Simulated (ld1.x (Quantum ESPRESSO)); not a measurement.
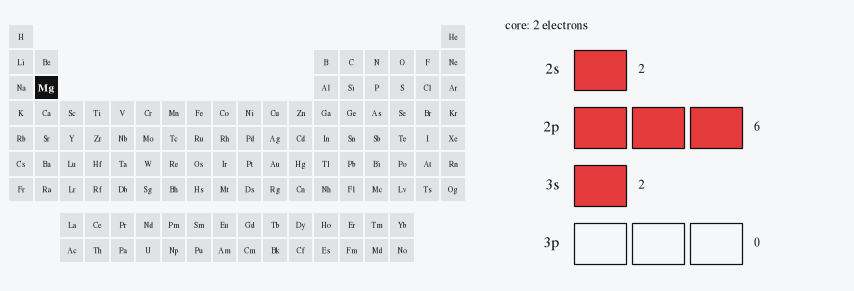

Left, the place of magnesium in the periodic table; right, the valence shells of the reference configuration: a box for each of the 2l + 1 orbitals, shaded by the share of the shell that is filled, with the electron count at the right.

# Pseudopotential generation, with input and output: Mg

- system: magnesium (Mg, Z = 12), core [He], reference valence 2s2 2p6 3s2 3p0, valence charge 10.
- method: PAW potential, PBEsol, scalar-relativistic, made with ld1.x (Quantum ESPRESSO) 7.5

## Input file
```
 &input
   title='Mg', zed=12., rel=1, dft='PBESOL', iswitch=3,
   config='[Ne] 3s2 3p0',
   nld=2, rlderiv=1.80, eminld=-8.0, emaxld=5.0, deld=0.04
 /
 &inputp
   pseudotype=3, lpaw=.true., tm=.true., lloc=-1, rcloc=1.66,
   nlcc=.false.,
   which_augfun='BESSEL', rmatch_augfun=0.85,
   file_pseudopw='Mg.UPF', file_wfcaegen='ae.wfc', file_wfcncgen='nc.wfc', file_beta='beta', file_chi='chi', file_wfcusgen='us.wfc'
 /
4
2S  1  0   2.00   0.00  0.95  1.25  0.0
3S  2  0   2.00   0.00  0.95  1.25  0.0
2P  2  1   6.00   0.00  1.30  1.55  0.0
3P  3  1   0.00   0.00  1.30  1.55  0.0
 &test
   configts(1)='2s2 2p6 3s2 3p0'
 /
```

## Input of the test run
```
 &input
   title='Mg', zed=12., rel=1, dft='PBESOL', iswitch=2,
   config='[Ne] 3s2 3p0'
 /
 &test
   file_pseudo='Mg.UPF', nconf=8,
   configts(1)='2s2 2p6 3s2 3p0',
   configts(2)='2s2 2p6 3s1 3p0',
   configts(3)='2s2 2p6 3s0 3p0',
   configts(4)='2s2 2p6 3s1.5 3p0',
   configts(5)='2s2 2p6 3s0 3p1',
   configts(6)='2s2 2p6 3s1 3p1',
   configts(7)='2s2 2p5 3s2 3p0',
   configts(8)='2s1 2p6 3s2 3p0'
 /
```

Hardware: 1 CPU thread, shared host.

Launched with:
```bash
ld1.x < Mg.in > Mg.out
```

## Output
```
     Program LD1 v.7.5
     --------------------------- All-electron run ----------------------------

     Mg
     scalar relativistic calculation

     atomic number is 12.00
     dft =PBESOL   lsd =0 sic =0 latt =0  beta=0.20 tr2=1.0E-14
     Exchange-correlation= PBESOL
                           (   1   4  10   8   0   0   0)
     mesh =1129 r(mesh) = 100.99726 a.u. xmin = -7.00 dx = 0.01250
     1 Ry =  13.60569312 eV, c = 137.03599908

     n l     nl                  e(Ry)          e(Ha)          e(eV)
     1 0     1S 1( 2.00)       -92.3614       -46.1807     -1256.6411
     2 0     2S 1( 2.00)        -5.8500        -2.9250       -79.5934
     2 1     2P 1( 6.00)        -3.4214        -1.7107       -46.5510
     3 0     3S 1( 2.00)        -0.3439        -0.1720        -4.6792
     3 1     3P 1( 0.00)        -0.0959        -0.0480        -1.3054

     final scf error:  9.5E-15 reached in  28 iterations

     Etot =    -399.681241 Ry,    -199.840621 Ha,   -5437.940313 eV

     Ekin =     400.031463 Ry,     200.015731 Ha,    5442.705318 eV
     Encl =    -959.622327 Ry,    -479.811163 Ha,  -13056.326892 eV
     Eh   =     191.669192 Ry,      95.834596 Ha,    2607.792209 eV
     Exc  =     -31.759569 Ry,     -15.879784 Ha,    -432.110949 eV

     normalization and overlap integrals

     s(1S/1S) =  1.000000  <r> =   0.1308  <r2> =    0.0231  r(max) =   0.0854
     s(2S/2S) =  1.000000  <r> =   0.6984  <r2> =    0.5875  r(max) =   0.5502
     s(2P/2P) =  1.000000  <r> =   0.6898  <r2> =    0.6120  r(max) =   0.4796
     s(3S/3S) =  1.000000  <r> =   3.1533  <r2> =   11.6604  r(max) =   2.5602
     s(3P/3P) =  1.000000  <r> =   4.5592  <r2> =   25.1389  r(max) =   3.4994

     ------------------------ End of All-electron run ------------------------

     --------------------- Generating PAW atomic setup --------------------

      Generating local potential from pseudized AE potential:
      Matching radius rcloc =   1.6600

      Local pseudo, rcloc= 1.674 Estimated cut-off energy=     8.69 Ry

      Computing core charge for PAW:

       r > 0.19 : true rho core
       r < 0.19 : rho core = a sin(br)/r    a=  47.17  b=  13.08

      Integrated core pseudo-charge :   1.09
      Wfc-us  2S rcutus= 1.240  Estimated cut-off energy=    34.45 Ry
      Wfc-us  3S rcutus= 1.240  Estimated cut-off energy=    72.08 Ry
      Wfc-us  2P rcutus= 1.553  Estimated cut-off energy=    35.11 Ry
      Wfc-us  3P rcutus= 1.553  Estimated cut-off energy=    68.23 Ry

     Required augmentation: BESSEL   radius:    0.850000
     Suggested rho cutoff for augmentation:  75.02 Ry

     Estimated PAW energy = -140.396946 Ryd

     The PAW screened D coefficients
    -3.57528    -0.43254     0.00000     0.00000
    -0.43254    -0.39161     0.00000     0.00000
     0.00000     0.00000    -3.72053    -0.58856
     0.00000     0.00000    -0.58856    -0.97914

     The PAW descreened D coefficients (US)
    -1.56430    -1.03435     0.00000     0.00000
    -1.03435    -0.81916     0.00000     0.00000
     0.00000     0.00000     3.47600    -1.33752
     0.00000     0.00000    -1.33752    -1.90284

     ------------------- End of pseudopotential generation -------------------

     --------------------------- All-electron run ----------------------------

     Mg
     scalar relativistic calculation

     atomic number is 12.00
     dft = SLA  PW   PSX  PSC   lsd =0 sic =0 latt =0  beta=0.20 tr2=1.0E-14
     Exchange-correlation=  SLA  PW   PSX  PSC
                           (   1   4  10   8   0   0   0)
     mesh =1129 r(mesh) = 100.99726 a.u. xmin = -7.00 dx = 0.01250
     1 Ry =  13.60569312 eV, c = 137.03599908

     n l     nl                  e(Ry)          e(Ha)          e(eV)
     1 0     1S 1( 2.00)       -92.3614       -46.1807     -1256.6411
     2 0     2S 1( 2.00)        -5.8500        -2.9250       -79.5934
     2 1     2P 1( 6.00)        -3.4214        -1.7107       -46.5510
     3 0     3S 1( 2.00)        -0.3439        -0.1720        -4.6792
     3 1     3P 1( 0.00)        -0.0959        -0.0480        -1.3054

     final scf error:  9.5E-15 reached in  28 iterations

     Etot =    -399.681241 Ry,    -199.840621 Ha,   -5437.940313 eV

     Ekin =     400.031463 Ry,     200.015731 Ha,    5442.705318 eV
     Encl =    -959.622327 Ry,    -479.811163 Ha,  -13056.326892 eV
     Eh   =     191.669192 Ry,      95.834596 Ha,    2607.792209 eV
     Exc  =     -31.759569 Ry,     -15.879784 Ha,    -432.110949 eV

     normalization and overlap integrals

     s(1S/1S) =  1.000000  <r> =   0.1308  <r2> =    0.0231  r(max) =   0.0854
     s(2S/2S) =  1.000000  <r> =   0.6984  <r2> =    0.5875  r(max) =   0.5502
     s(2P/2P) =  1.000000  <r> =   0.6898  <r2> =    0.6120  r(max) =   0.4796
     s(3S/3S) =  1.000000  <r> =   3.1533  <r2> =   11.6604  r(max) =   2.5602
     s(3P/3P) =  1.000000  <r> =   4.5592  <r2> =   25.1389  r(max) =   3.4994

     ------------------------ End of All-electron run ------------------------

     Computing logarithmic derivative in   1.79295
     Computing logarithmic derivative in   1.79295
     Computing the partial wave expansion
     R is outside the sphere for l=    0 j= 0.00
     R is outside the sphere for l=    0 j= 0.00
     R is outside the sphere for l=    1 j= 0.00
     R is outside the sphere for l=    1 j= 0.00

     ---------------------- Testing the pseudopotential ----------------------

     Mg
     scalar relativistic calculation

     atomic number is 12.00   valence charge is 10.00
     dft = SLA  PW   PSX  PSC   lsd =0 sic =0 latt =0  beta=0.20 tr2=1.0E-14
     mesh =1129 r(mesh) = 100.99726 xmin = -7.00 dx = 0.01250

     n l     nl             e AE (Ry)        e PS (Ry)    De AE-PS (Ry)
     1 0     2S   1( 2.00)       -5.85000       -5.84993       -0.00007
     2 1     2P   1( 6.00)       -3.42144       -3.42135       -0.00009
     2 0     3S   1( 2.00)       -0.34392       -0.34391       -0.00001
     3 1     3P   1( 0.00)       -0.09594       -0.09594       -0.00000

     eps = 6.4E-16  iter =  6

     Etot =    -399.681241 Ry,    -199.840621 Ha,   -5437.940313 eV
     Etotps =  -140.396856 Ry,     -70.198428 Ha,   -1910.196536 eV

     Ekin =     130.785566 Ry,      65.392783 Ha,    1779.428277 eV
     Encl =    -338.038752 Ry,    -169.019376 Ha,   -4599.251525 eV
     Ehrt =      98.616015 Ry,      49.308008 Ha,    1341.739240 eV
     Ecxc =     -31.759685 Ry,     -15.879843 Ha,    -432.112529 eV

     ---------------------- End of pseudopotential test ----------------------
```

## Output of the test run (extracts)
```
     ---------------------- Testing the pseudopotential ----------------------

     Mg
     scalar relativistic calculation

     atomic number is 12.00   valence charge is 10.00
     dft =SLA  PW   PSX  PSC   lsd =0 sic =0 latt =0  beta=0.20 tr2=1.0E-14
     mesh =1129 r(mesh) = 100.99726 xmin = -7.00 dx = 0.01250

     n l     nl             e AE (Ry)        e PS (Ry)    De AE-PS (Ry)
     1 0     2S   1( 2.00)       -5.85000       -5.84993       -0.00007
     2 1     2P   1( 6.00)       -3.42144       -3.42135       -0.00009
     2 0     3S   1( 2.00)       -0.34392       -0.34391       -0.00001
     3 1     3P   1( 0.00)       -0.09594       -0.09594       -0.00000

     eps = 2.3E-16  iter =  6

     Etot =    -399.681241 Ry,    -199.840621 Ha,   -5437.940313 eV
     Etotps =  -140.396855 Ry,     -70.198428 Ha,   -1910.196527 eV

     Ekin =     130.785566 Ry,      65.392783 Ha,    1779.428270 eV
     Encl =    -338.038750 Ry,    -169.019375 Ha,   -4599.251502 eV
     Ehrt =      98.616015 Ry,      49.308007 Ha,    1341.739232 eV
     Ecxc =     -31.759685 Ry,     -15.879842 Ha,    -432.112528 eV

     ---------------------- End of pseudopotential test ----------------------
```

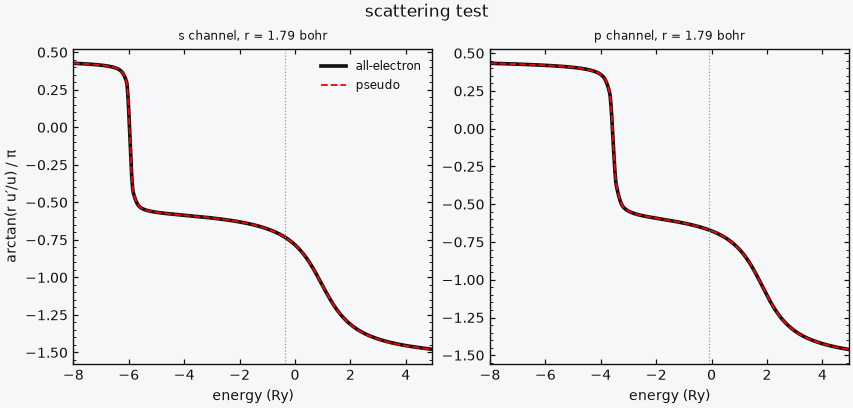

Unwrapped phase arctan(r u′/u) in units of π against energy, all-electron (solid) and pseudo (dashed); the pseudo phase is matched to the all-electron one at the reference energy. Here u = r R(r). A near-vertical step is a level narrower than the spacing of the points behind the curves. The dotted line marks the reference energy of the channel.

- Range over which the phases agree within 0.05 rad: s: over the whole range drawn; p: over the whole range drawn.
- Ghost states: the plot shows none: the two phases stay within 0.01 rad of each other in all channels drawn. The separate test gives: no ghost state below the valence levels in the s, p, d, f channels.

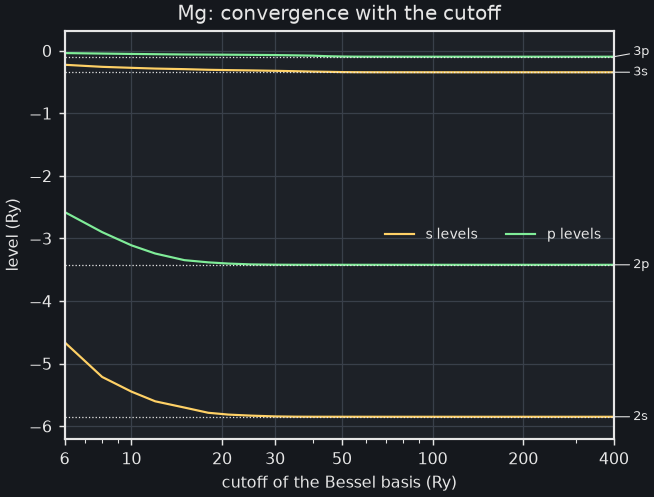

The pseudo-atom Hamiltonian at the reference potential is diagonalised in spherical Bessel functions (20 bohr box) up to the cutoff. Curves: the lowest levels of each channel that holds a bound state. Dotted lines: the all-electron valence levels.

- Ghost states: no ghost state below the valence levels in the s, p, d, f channels. The curves of the valence states settle on the dotted lines.
- All-electron valence levels: 2s: -5.8 Ry; 3s: -0.34 Ry; 2p: -3.4 Ry; 3p: -0.10 Ry.

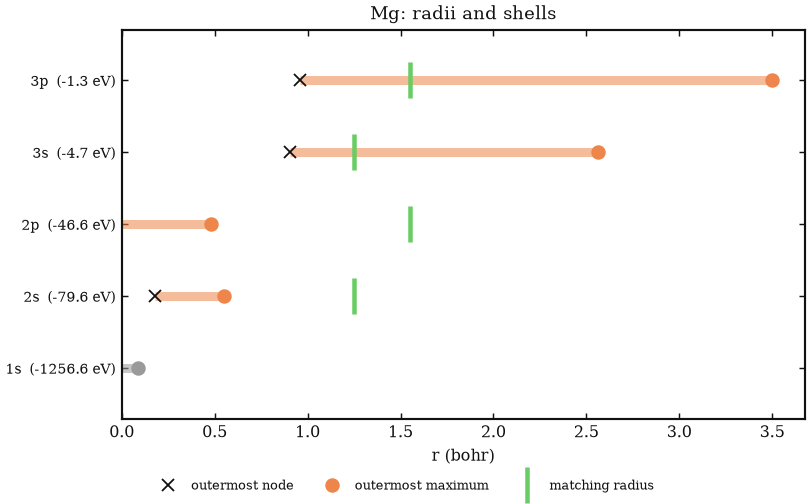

Outer shells of the all-electron reference atom: each bar runs from the outermost node (or the nucleus) to the outermost maximum of u(r); the tick is the radius chosen for the pseudo-wave. Shells without a tick have no pseudo-wave of their own. Levels, nodes and maxima are from ld1.x, scalar-relativistic.

- Radii against the shells: 2s: 1.25 bohr, outside the maximum; 2p: 1.55 bohr, outside the maximum; 3s: 1.25 bohr, between node and maximum; 3p: 1.55 bohr, between node and maximum.

## Key numbers

- outcome: generated
- cutoffs needed: 50 Ry and 70 Ry (the cutoffs, on a coarse ladder, from which the occupation-weighted sum of valence levels, in a spherical-Bessel basis at the reference potential, stays within 10 and 1 mRy of its value at 400 Ry); ghost states and empty shells don't enter this sum
- ghost test: no ghost state below the valence levels in the s, p, d, f channels (spherical-Bessel basis up to 400 Ry, 20 bohr box)
- configuration tests: test run stopped at test 1 of 7 (negative rho)
- lowest eigenvalue of the overlap operator S in a Bessel basis (separate test): 0.11 (p channel)
- range over which the phases arctan(r u′/u) at the test radius agree within 0.05 rad (a looser test near the poles than one of phase shifts): s: over the whole range computed; p: over the whole range computed
- wall time: 0.76 s
